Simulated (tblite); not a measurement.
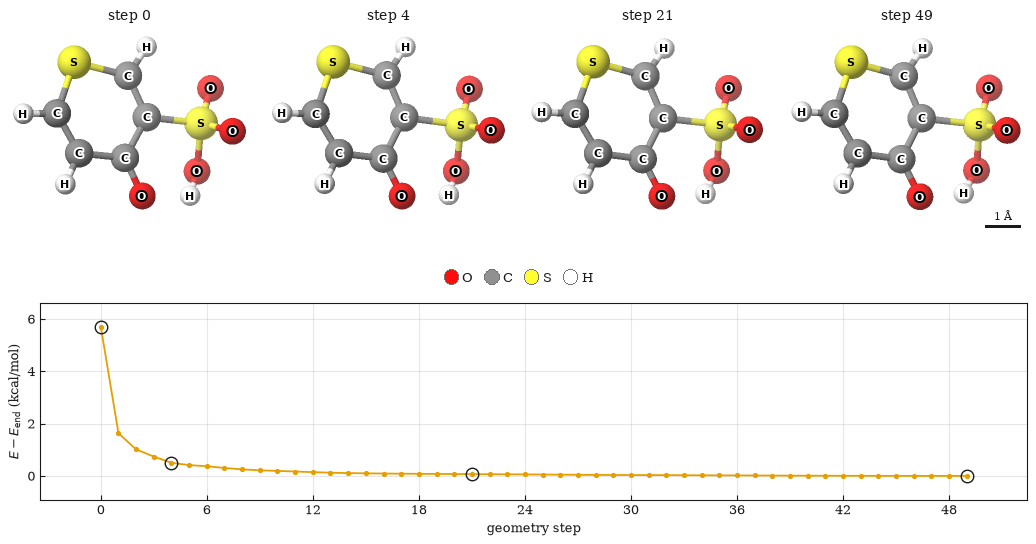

Frames of a relaxation of C$_{5}$H$_{4}$O$_{4}$S$_{2}$, marked on the history of the run. The picture is a ball-and-stick view, seen at a tilt.

Computed with tblite, GFN2-xTB geometry optimisation, gas phase. 

Describe the path.

Answer. After 49 geometry steps the energy has fallen by 5.71 kcal/mol. An H atom moves most after the best rigid fit: 0.13 Å. By element the largest moves are H 0.13 Å, O 0.12 Å, C 0.07 Å, S 0.06 Å. Among the contacts that change: C–S 1.721 → 1.803 Å, O–S 1.621 → 1.573 Å, C–C 1.489 → 1.454 Å, O–S 1.453 → 1.428 Å. Among the angles between lasting bonds that change: O–S–O 106.1° → 110.9°, C–C–H 117.0° → 121.6°, O–C–C 118.6° → 122.3°. From step 0 to 4: an S atom moves most (0.06 Å), energy −5.21 kcal/mol. From step 4 to 21: an H atom moves most (0.08 Å), energy −0.43 kcal/mol. From step 21 to 49: an O atom moves most (0.07 Å), energy −0.07 kcal/mol.

```csv
step,"E − E(0), kcal/mol"
0,0.00
1,-4.07
2,-4.69
3,-4.97
4,-5.21
5,-5.29
6,-5.34
7,-5.40
8,-5.46
9,-5.49
10,-5.51
12,-5.56
14,-5.60
16,-5.62
18,-5.63
20,-5.63
22,-5.64
24,-5.65
26,-5.66
28,-5.67
31,-5.67
33,-5.68
35,-5.69
37,-5.69
39,-5.70
41,-5.70
43,-5.70
45,-5.70
47,-5.71
49,-5.71
```

Time and hardware: the GFN2-xTB geometry optimisation behind this (15 atoms in its input) took 0.35 s of wall time on one thread of Arm Neoverse V2, with a peak memory of 0.18 GiB. The host was shared with other jobs, which can slow a run.
